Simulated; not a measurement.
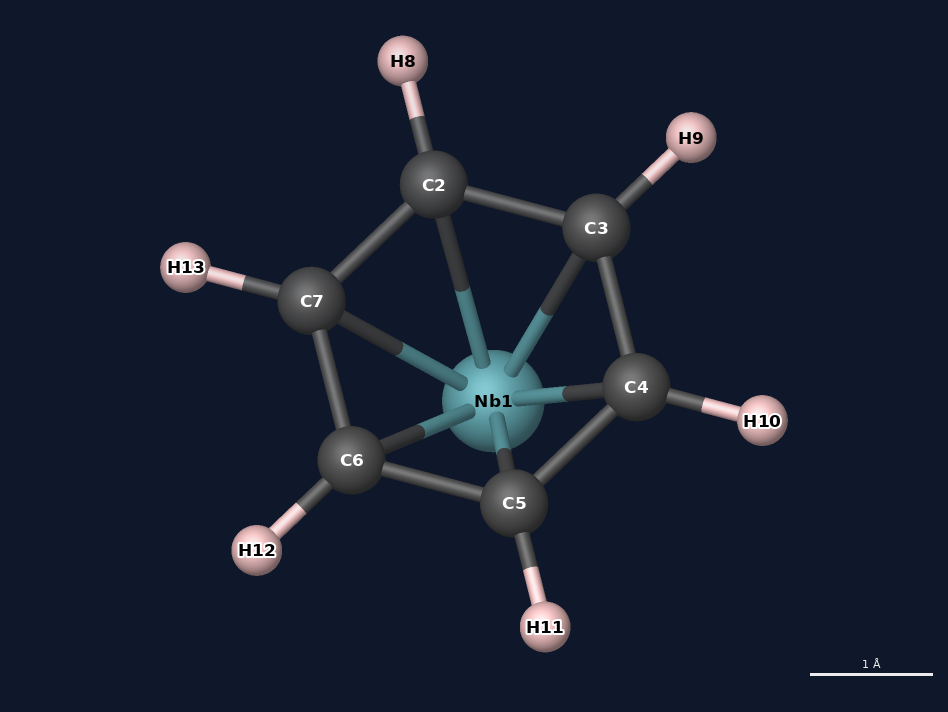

Figure made from data computed with an electronic-structure code.

Numbered structure. State: charge +1, singlet. Geometry: a fixed input geometry, not necessarily a minimum.

Q: What is the dihedral angle C7–C2–C3–Nb1?

A: 58° in size, that is gauche.
